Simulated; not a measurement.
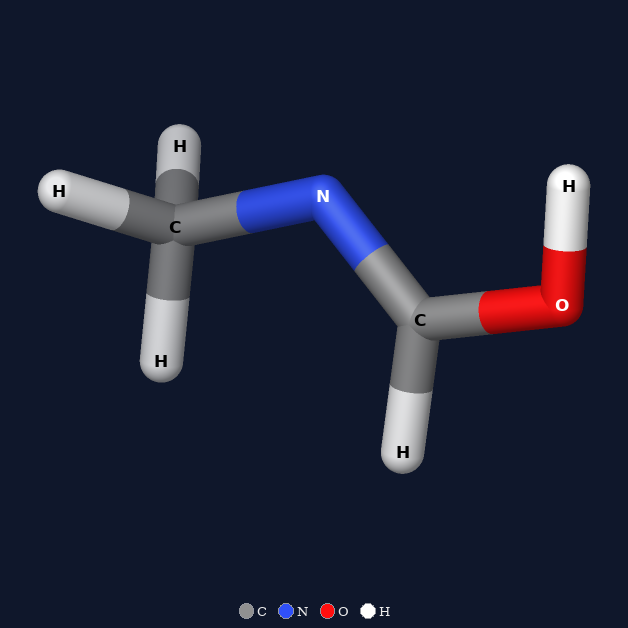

The picture shows the input geometry.

Input file:

```yaml
crystal:
  periodic: [false, false, false]
  atoms:
    - {symbol: C, position_ang: [0.584992, 0.933428, -0.729909]}
    - {symbol: N, position_ang: [0.220629, 0.223256, 0.467440]}
    - {symbol: C, position_ang: [-0.502053, -0.794938, 0.356166]}
    - {symbol: O, position_ang: [-0.895209, -1.523652, 1.408723]}
    - {symbol: H, position_ang: [1.673996, 0.966809, -0.820767]}
    - {symbol: H, position_ang: [0.174588, 0.489639, -1.648043]}
    - {symbol: H, position_ang: [0.238920, 1.968372, -0.663417]}
    - {symbol: H, position_ang: [-0.892018, -1.206847, -0.579788]}
    - {symbol: H, position_ang: [-0.515242, -1.102265, 2.192494]}
basis:
  gaussian: {orbitals: "6-31G*"}
hamiltonian: {xc: {name: BLYP}}
md: {timestep: 0.5 fs, n_steps: 50, ensemble: nvt_langevin, temperature: 700, initial_velocities: maxwell_boltzmann, friction: 0.01, seed: 135}
```

It was started with:

```sh
dft run in.yaml --threads 2 --pin off --events-out ev --progress --plain --max-ram 4352MiB
```

What the program printed (its end):

```
mean field -5689.77368028 eV, -209.0953260833 hartree, gradient 1.2e-5 eV, S^2 0.000000; 0 other end points of the search recorded, 0 dependent functions left out
the calculation of the forces begins
reference -5689.77391606 eV, -209.0953347479 hartree; 16, 16 occupied and 54, 54 virtual orbitals, 869 factors
869 factors; their error is unknown
mean field -5689.77368028 eV, -209.0953260833 hartree, gradient 1.2e-5 eV, S^2 0.000000; 1 other end points of the search recorded, 0 dependent functions left out
the calculation of the forces begins
reference -5689.77391606 eV, -209.0953347479 hartree; 16, 16 occupied and 54, 54 virtual orbitals, 869 factors
md step    50: t =    25.00 fs  T =   455.1 K  F+E_penalty+E_count = -5689.77368028 eV  E_kin = 0.529486 eV  (49 SCF iters)
Total energy: -5689.77391606 eV, -209.0953347479 hartree
Atom 0 at     0.688630     0.906640    -0.788006 Å, force     1.503647     1.512298     0.368995 eV/Å
Atom 1 at     0.206110     0.184213     0.373380 Å, force     1.452911     1.243905     0.546178 eV/Å
Atom 2 at    -0.519823    -0.826130     0.306504 Å, force    -0.850208    -2.004265    -1.736957 eV/Å
Atom 3 at    -0.897283    -1.569392     1.383463 Å, force     0.918941     0.654066     1.268628 eV/Å
Atom 4 at     1.782789     0.696893    -1.093775 Å, force    -1.137939    -0.127924     0.783394 eV/Å
Atom 5 at     0.135971     0.837628    -1.720165 Å, force    -0.738341    -0.331340    -0.449314 eV/Å
Atom 6 at     0.694659     1.997292    -0.473449 Å, force     0.013881    -0.724426    -0.514378 eV/Å
Atom 7 at    -0.850334    -1.323635    -0.655139 Å, force    -0.167472     0.327985     0.695743 eV/Å
Atom 8 at    -0.341543    -1.161776     2.149515 Å, force    -0.995419    -0.550301    -0.962288 eV/Å
Dipole moment:     0.097641     0.036027    -0.124150 e Å
```

The calculation finished and met its thresholds.

Run time: the calculation behind this (9 atoms in its input) took 25 s of wall time on 2 threads of Intel Xeon 6975P-C. The host was shared, so the time is rough. The program was a development build.
